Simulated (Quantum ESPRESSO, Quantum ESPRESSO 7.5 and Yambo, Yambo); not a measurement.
## P (buckled honeycomb monolayer): bands and cutoff in G0W0 with Yambo

Aim: raise bands and screening cutoff together for P (buckled honeycomb monolayer) and follow gap.

Main program and level: Quantum ESPRESSO 7.5 and Yambo 5.3.0; PBE and many-body steps on it, plane waves.

## 1. Starting point

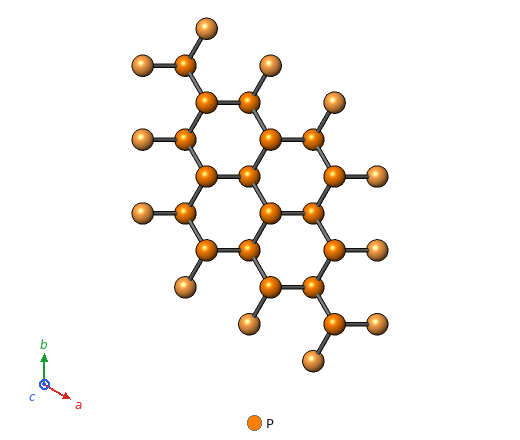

The starting structure, seen from above (phosphorus orange). 3×3×1 cells are drawn. Some periodic images of atoms are drawn too.

The cell holds 2 atoms: 2 P. Cell: a = 3.283 Å, b = 3.283 Å, c = 14.000 Å, α = 90.0°, β = 90.0°, γ = 120.0°. Vacuum lies along c.

The structure was relaxed with PBE. The runs that relaxed it are not among those shown.

## 2. Empty states on the mesh, 12×12×1 mesh, 178 bands

This step: Quantum ESPRESSO 7.5; DFT, PBE, plane waves, norm-conserving pseudopotentials.

The sums over transitions need many empty states on a uniform mesh; this step solves for them.

pw.in

```
&control
  calculation = 'nscf'
  prefix = 'x'
  outdir = 'o'
  pseudo_dir = 'pseudo'
/
&system
  ibrav = 0
  nat = 2
  ntyp = 1
  ecutwfc = 36.0
  nbnd = 178
  force_symmorphic = .true.
/
&electrons
  conv_thr = 1e-9
  electron_maxstep = 80
  diago_full_acc = .true.
  diago_thr_init = 5e-6
/
ATOMIC_SPECIES
  P 30.974 P.upf
CELL_PARAMETERS angstrom
  3.2833266790 -0.0000000003 0.0000000000
  -1.6416633393 2.8434443131 0.0000000000
  0.0000000000 0.0000000000 14.0000000000
ATOMIC_POSITIONS crystal
  P 0.3333333333 0.6666666667 0.4556478465
  P 0.6666666667 0.3333333333 0.5443521535
K_POINTS automatic
  12 12 1 0 0 0
```

The run is started by

```bash
$ OMP_NUM_THREADS=1 mpirun -n 4 pw.x -nk 4 -in pw.in > pw.out
```

The program printed:

```text
Program PWSCF v.7.5 starts

     This program is part of the open-source Quantum ESPRESSO suite
     for quantum simulation of materials; please cite
         "P. Giannozzi et al., J. Phys.:Condens. Matter 21 395502 (2009);
         "P. Giannozzi et al., J. Phys.:Condens. Matter 29 465901 (2017);
         "P. Giannozzi et al., J. Chem. Phys. 152 154105 (2020);
     in publications or presentations arising from this work. More details at

     Atomic positions and unit cell read from directory:
     o/x.save/

     Message from routine setup:
[...]
k = 0.0000 0.1925 0.0000 (  3196 PWs)   bands (ev):

[...]
33.7799  34.1277  34.9654  34.9812  35.2625  35.5868  36.6009  36.8966
     [... 11 further rows ...]
    65.9111  66.1177  66.2742  66.7346  67.4827  67.5311  67.7990  67.9885
    68.0125  68.3442

          k = 0.0000 0.2887 0.0000 (  3204 PWs)   bands (ev):

     [... further k-points ...]

     highest occupied, lowest unoccupied level (ev):    -2.5432   -0.6130

     XML data file, pseudopotentials, collected wavefunctions

=------------------------------------------------------------------------------=
   JOB DONE.
=------------------------------------------------------------------------------=
```

It took 31 s on 4 MPI ranks of Arm Neoverse V1, shared host; peak memory 0.39 GiB.

Numbers from this step:

```
gap                                                           : 1.930 eV
k of the valence top                                          : 0.1667, 0.1667, 0
k of the conduction bottom                                    : 0, 0.3333, 0
least direct gap                                              : 2.197 eV
k points computed                                             : 19
lowest point of the top converged band, above the valence top : 68.6231 eV
```

On this mesh the gap is 1.930 eV.

The density comes from a self-consistent run that is not shown.

## 3. Conversion and set-up

This step: Yambo 5.3.0; conversion and set-up on PBE, plane waves, norm-conserving pseudopotentials.

The states are converted to the many-body program's format and the q mesh is built.

The run is started by

```bash
$ (cd o/x.save; p2y > p2y.log; mv SAVE ../..); yambo > setup.log
```

The program printed:

```text
 Yambo, version 5.3.0

 [02] CORE Variables Setup
 =========================

  [02.01] Unit cells
  ==================

  Cell kind             :  HCP
  Atoms in the cell     :  P
  number of P  atoms    :  2

  List of atomic masses
  Mass of P     :  30.97400

  List of atomic coordinates    : [cc]
  P1       : -0.58266E-10   3.5822       12.055      order 1
  P2       :   3.10229   1.79111  14.40147  order 2

  Alat factors          :   6.20459   5.37333  26.45617 [a.u.]
  Direct lattice volume :  882.0302 [a.u.]
  Direct lattice vectors:  A[ 1 ]  A[ 2 ]  A[ 3 ]
[...]
rlu = crystal or reduced units; cc = cartesian coordinates; iku = interal k-units

 Q [ 1]         [rlu]:  0.000000  0.000000  0.000000
 Q [ 2]         [rlu]: -0.10662E-16  0.83333E-01   0.0000
 Q [ 3]         [rlu]: -0.21324E-16  0.16667       0.0000
[...]
Q [ 8]         [rlu]:  0.083333  0.083333  0.000000
 Q [ 9]         [rlu]:  0.083333  0.166667  0.000000
 Q [10]         [rlu]:  0.083333  0.250000  0.000000
     [... 7 further rows ...]
 Q [18]         [rlu]:  0.250000  0.333333  0.000000
 Q [19]         [rlu]:  0.333333  0.333333  0.000000

  [03.01] X indexes
  =================

   [03.01.01] Sigma indexes
   ========================

 [06] Game Over & Game summary
```

## 4. 40 bands, 95.2 eV

G0W0 replaces the xc potential by the self-energy, built once from these orbitals. Only a window of levels is corrected, while the sums run over the empty bands that the input names.

This step: G0W0 on PBE, plane waves, norm-conserving pseudopotentials.

gw1.in

```
HF_and_locXC
gw0
dyson
ppa
em1d
rim_cut
rim_w
RandQpts= 3000000
RandGvec= 100 RL
CUTGeo= "slab z"
RandGvecW= 9 RL
EXXRLvcs= 36 Ry
VXCRLvcs= 144 Ry
Chimod= "HARTREE"
% BndsRnXp
 1 | 40 |
%
NGsBlkXp= 7 Ry
% LongDrXp
 1 | 1 | 0 |
%
% GbndRnge
 1 | 40 |
%
DysSolver= "n"
ExtendOut
PPAPntXp= 27.21138 eV
% QPkrange
 13 | 13 | 4 | 7 |
 5 | 5 | 4 | 7 |
 1 | 1 | 4 | 7 |
%
```

The run is started by

```bash
$ OMP_NUM_THREADS=1 mpirun -n 4 yambo -F gw1.in -J gw1 -C gw1 > gw1.log
```

The program printed:

```text
 Yambo, version 5.3.0

 [02] CORE Variables Setup
 =========================

  [... cell, symmetries and grids as in the set-up ...]

  [02.05] Energies & Occupations
  ==============================

  [X] === General ===
  [X] Electronic Temperature                        :  0.000000  0.000000 [eV K]
  [X] Bosonic    Temperature                        :  0.000000  0.000000 [eV K]
  [X] Finite Temperature mode                       : no
  [X] El. density                                   :  0.76509E+23 [cm-3]
  [X] Fermi Level                                   : -2.543191 [eV]

  [X] === Gaps and Widths ===
  [X] Conduction Band Min                           :  1.930210 [eV]
  [X] Valence Band Max                              :  0.000000 [eV]
  [X] Filled Bands                                  :   5
  [X] Empty Bands                                   :    6  178
  [X] Direct Gap                                    :  2.196881 [eV]
  [X] Direct Gap localized at k                     :   5
  [X] Indirect Gap                                  :  1.930210 [eV]
  [X] Indirect Gap between kpts                     :  13   5
  [X] Last valence band width                       :  1.723061 [eV]
  [X] 1st conduction band width                     :  1.801183 [eV]

 [03] Transferred momenta grid and indexing
 ==========================================

 IBZ Q-points                                      :  19
 BZ  Q-points                                      :  144

 K/Q-points units:
 rlu = crystal or reduced units; cc = cartesian coordinates; iku = interal k-units

 Q [ 1]         [rlu]:  0.000000  0.000000  0.000000
 Q [ 2]         [rlu]: -0.10662E-16  0.83333E-01   0.0000
 Q [ 3]         [rlu]: -0.21324E-16  0.16667       0.0000
 Q [ 4]         [rlu]: -0.31986E-16  0.25000       0.0000
 Q [ 5]         [rlu]: -0.42648E-16  0.33333       0.0000
 Q [ 6]         [rlu]: -0.53310E-16  0.41667       0.0000
 Q [ 7]         [rlu]:  0.63972E-16 -0.50000       0.0000
 Q [ 8]         [rlu]:  0.083333  0.083333  0.000000
 Q [ 9]         [rlu]:  0.083333  0.166667  0.000000
 Q [10]         [rlu]:  0.083333  0.250000  0.000000
     [... 7 further rows ...]
 Q [18]         [rlu]:  0.250000  0.333333  0.000000
 Q [19]         [rlu]:  0.333333  0.333333  0.000000

 [04] Coloumb potential Random Integration (RIM)
 ===============================================

 Performing RIM of v_slab

  [04.01] RIM initialization
  ==========================

  * Diagonal components only detected *

  8 x (sBL volume)        :  0.015624 [a.u.]
  sBZ random points       :  3000000
  Points outside the sBZ  :  24000829
  RL volume               :  0.281226 [a.u.]
  Integrated volume       :  0.281217 [a.u.]

  [04.02] RIM integrals
  =====================

  Gamma point sphere radius             :  0.022880 [a.u.]
  Points outside the sphere             :  2398884
  [Int_sBZ(q=0) 1/q^2]*(Vol_sBZ)^(-1/3) =:  6.884856
                                 should be <:  7.795600

  Summary of Coulomb integrals for non-metallic bands |Q|[au] RIM/Bare

  Q [1] 0.100000E-4 0.883172 * Q [2] 0.097444 0.776662
  Q [8] 0.168778 0.920571 * Q [3] 0.194888 0.947118
  Q [9] 0.257813 0.982746 * Q [4] 0.292332 0.992083
  Q [13] 0.337556 0.998876 * Q [10] 0.351339 1.000084
  Q [5] 0.389776 1.002292 * Q [14] 0.424748 1.003307
  Q [11] 0.446544 1.003588 * Q [6] 0.487220 1.003754
  Q [17] 0.506334 1.003765 * Q [15] 0.515625 1.003721
  Q [12] 0.542545 1.003585 * Q [7] 0.584664 1.003414
  Q [18] 0.592729 1.003276 * Q [16] 0.608537 1.003154
  Q [19] 0.675112 1.002701
  Non-periodic chartesian directions : none
  Optical renormalization            :  26.45617 [au]
  Polarizability dimension           : length

 [05] Coloumb potential CutOffslab
 =================================

 Cut directionsZ
 Slab Cutoff:Z
 Symmetry test passed : yes

 [WARNING] [Xp] User bands 1-40 break level degeneracy

 [06] Dipoles
 ============

  [06.01] Setup: observables and procedures
  =========================================

[...]
[xc] LIBXC used to calculate xc functional
  PP Number of Atomic Species                      :  1
  NLCC RL compoments                               :  25727
  PP Number of Atomic Species                      :  1
  NLCC RL compoments                               :  25727

 [xc] E_xc :  -3.333626 [Ha]
      E_xc :  -6.667252 [Ry]

  Local XC kind (lXC) : Perdew, Burke & Ernzerhof(X)+Perdew, Burke & Ernzerhof(C)
  Non-Local XC kind (nlXC) : Hartree-Fock

  Corrections @ K [1] :  [eV]
 <4|nlXC|4> = -14.45551 -0.35360E-17 <4|lXC|4> = -12.79541 -0.27984E-28
 <5|nlXC|5> = -14.45551 -0.40378E-17 <5|lXC|5> = -12.79541  0.94408E-16
 <6|nlXC|6> = -7.090604  0.51989E-18 <6|lXC|6> = -11.92299  0.37763E-15
 <7|nlXC|7> = -6.990604  0.12434E-17 <7|lXC|7> = -11.78615 -0.18882E-15

  Corrections @ K [5] :  [eV]
 <4|nlXC|4> = -14.80278 -0.10340E-16 <4|lXC|4> = -12.38721 -0.47204E-15
 <5|nlXC|5> = -13.57681  0.46233E-18 <5|lXC|5> = -11.30253 -0.23602E-15
[...]
Corrections @ K [13] :  [eV]
[...]
<5|nlXC|5> = -13.33632 -0.11009E-16 <5|lXC|5> = -11.02989  0.94408E-16
 <6|nlXC|6> = -6.351552  0.97374E-18 <6|lXC|6> = -10.55221  0.47204E-16
 <7|nlXC|7> = -6.410026 -0.68154E-19 <7|lXC|7> = -11.25558 -0.28323E-15

 [09] Dyson equation: Newton solver
 ==================================

  [09.01] RIM-W interpolation
  ===========================

  [WARNING] RIM-W works only for 2D semiconductors with slab cutoff
  Found compatible q grid: 2D
  q_min[ 1 ]:  0.83333E-01  0.13872E-11   0.0000     [rlu]
   0.083333  0.041667  0.000000 [iku]
  q_min[ 2 ]:  0.10662E-16  0.83333E-01   0.0000     [rlu]
   0.87922E-11  0.83333E-01   0.0000     [iku]
  G-vectors :   9
  G-vectors loaded:   63
  Number of interpolated frequencies:  2

  Evaluating coefficients q = 0
  Evaluating coefficients q = 0

  [09.02] RIM-W integrals
  =======================

  8 x (sBL volume)        :  0.015624 [a.u.]
  sBZ random points       :  3000000
  Points outside the sBZ  :  24000829
  RL volume               :  0.281226 [a.u.]
  Integrated volume       :  0.281217 [a.u.]

  [09.03] RIM integrals
  =====================

  Comparison between head Wc = W - v averages: < Wc > [au] RIM-W/RIM

   < -Wc [Q = 1] > 0.161412E-1 0.183931E-4 * < -Wc [Q = 2] > 0.004498 0.004433
   < -Wc [Q = 3] > 0.001147 0.001136 * < -Wc [Q = 4] > 0.444876E-3 0.441247E-3
   < -Wc [Q = 5] > 0.215269E-3 0.213981E-3 * < -Wc [Q = 6] > 0.119733E-3 0.119198E-3
   < -Wc [Q = 7] > 0.729575E-4 0.727160E-4 * < -Wc [Q = 8] > 0.001570 0.001553
   < -Wc [Q = 9] > 0.605797E-3 0.600886E-3 * < -Wc [Q = 10] > 0.282738E-3 0.281073E-3
   < -Wc [Q = 11] > 0.152098E-3 0.151460E-3 * < -Wc [Q = 12] > 0.902604E-4 0.899957E-4
   < -Wc [Q = 13] > 0.314739E-3 0.313003E-3 * < -Wc [Q = 14] > 0.175372E-3 0.174733E-3
   < -Wc [Q = 15] > 0.105002E-3 0.104755E-3 * < -Wc [Q = 16] > 0.664803E-4 0.663819E-4
   < -Wc [Q = 17] > 0.110911E-3 0.110668E-3 * < -Wc [Q = 18] > 0.721215E-4 0.720225E-4
   < -Wc [Q = 19] > 0.496426E-4 0.495846E-4

  Comparison between head Wc = W - v averages: < Wc > [au] RIM-W/RIM

   < -Wc [G = 1,G`=0] > 0.161412E-1 0.183931E-4 * < -Wc [G = 2,G`=0] >-0.660595E-3  0.00000
   < -Wc [G = 3,G`=0] >-0.660585E-3  0.00000 * < -Wc [G = 4,G`=0] > 0.127054E-4  0.00000
   < -Wc [G = 5,G`=0] > 0.127044E-4  0.00000 * < -Wc [G = 6,G`=0] > 0.174625E-4  0.00000
   < -Wc [G = 7,G`=0] > 0.174652E-4  0.00000 * < -Wc [G = 8,G`=0] >-0.325336E-5  0.00000
   < -Wc [G = 9,G`=0] >-0.325352E-5  0.00000

 [10] G0W0 (W PPA)
 =================

 [  GW  ] Bands range     :    1   40
 [GW/PPA] G damping       :  0.100000 [eV]

 QP @ state[ 1 ] K range:  1  1
 QP @ state[ 1 ] b range:   4   7
 QP @ state[ 2 ] K range:   5   5
 QP @ state[ 2 ] b range:   4   7
 QP @ state[ 3 ] K range:  13  13
 QP @ state[ 3 ] b range:   4   7

  Sc/G bands                                       :    1   40
  Sc/G damping                                     :  0.100000 ev
  Sc bands terminator                              : no
  Sx RL components                                 :   3189

  QP @ state[ 1 ] K range                          :  1  1
  QP @ state[ 1 ] b range                          :   4   7
  QP @ state[ 2 ] K range                          :   5   5
  QP @ state[ 2 ] b range                          :   4   7
  QP @ state[ 3 ] K range                          :  13  13
  QP @ state[ 3 ] b range                          :   4   7
  GF energies kind                                 : Perdew, Burke & Ernzerhof(X)+Perdew, Burke & Ernzerhof(C)
  GF WF`s kind                                     : Perdew, Burke & Ernzerhof(X)+Perdew, Burke & Ernzerhof(C)
  Xs energies kind                                 : Perdew, Burke & Ernzerhof(X)+Perdew, Burke & Ernzerhof(C)
  Xs WF`s kind                                     : Perdew, Burke & Ernzerhof(X)+Perdew, Burke & Ernzerhof(C)

 [14] Game Over & Game summary
```

Numbers from this step:

```
G0W0 gap on the points computed              : 3.297 eV
starting gap on the mesh                     : 1.930 eV
k of the valence top                         : 0, 0, 0
k of the conduction bottom                   : 0, 0.3333, 0
least direct G0W0 gap on the computed points : 3.732 eV
Z at the valence top                         : 0.7625
Z at the conduction bottom                   : 0.7726
```

The gap on the mesh goes from 1.93 eV to 3.30 eV, a correction of +1.37 eV.

(Continued in part 2 of 2.)

[Paths, hosts, dates, memory and timing lines, banners, echoed tables and standing remarks are left out of the program output.]

[Logs are printed without paths, hosts, clocks, repeated set-up lines and the standing remarks that a program may print on its own settings, such as how far it seeks lower states.]

[Runs of the session that timed out or met a known fault of the program may be left out.]

[Hosts, paths, dates, database ids (printed as entryN), source tags and the programs' standing remarks are cut or masked in the printed files.]
